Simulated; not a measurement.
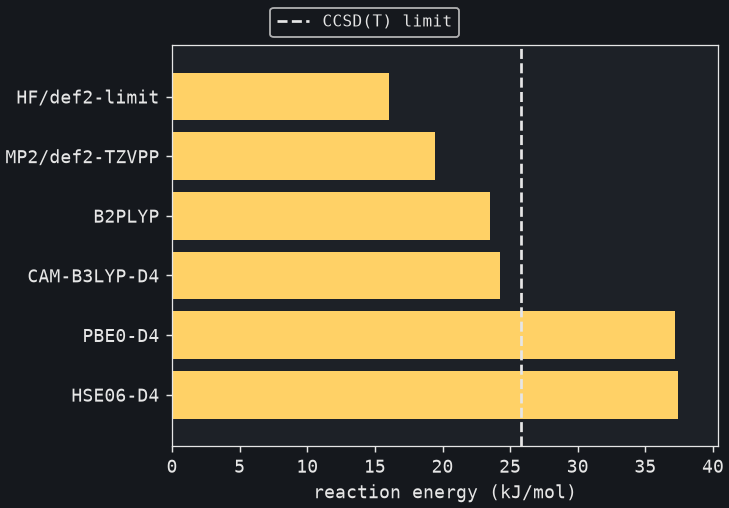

Electronic reaction energy of SnSiH₄ClF ([F][SnH]([SiH3])[Cl]) + NH₃ (N) → SnNH₃ClF ([NH2][SnH]([F])[Cl]) + SiH₄ ([SiH4]) (SMILES in brackets) at several levels (functionals in def2-TZVPP unless a basis is named), isolated molecules at PBE0-D4 triple-zeta geometries, minima by their frequencies, no zero-point or thermal terms. The line is frozen-core CCSD(T) at the basis limit (MP2 extrapolated from triple and quadruple zeta, plus CCSD(T) less MP2 in a smaller set). B2PLYP holds a correlation term that converges slowly with the basis, so part of the distance to the limit is basis error. No dispersion term is added to B2PLYP. The distance of MP2/def2-TZVPP to the limit includes basis error. Core potentials past Kr. The limit lies 4.9 kJ/mol from CCSD(T)/def2-TZVPP, so the line itself is uncertain by a part of that.

What range do the values span, the line included?

Answer. From 16.0 kJ/mol (HF/def2-limit) to 37.4 kJ/mol (HSE06-D4).

Which level comes closest to the line (CCSD(T) limit), and which misses most?

Answer. Closest CAM-B3LYP-D4 (24.2 kJ/mol), against 25.8 kJ/mol; farthest HSE06-D4 (37.4 kJ/mol).

Note: outer-core shells are correlated without core-valence functions, which makes the correlated values less sure; spin-orbit coupling is left out, and with Sn it can shift these values.
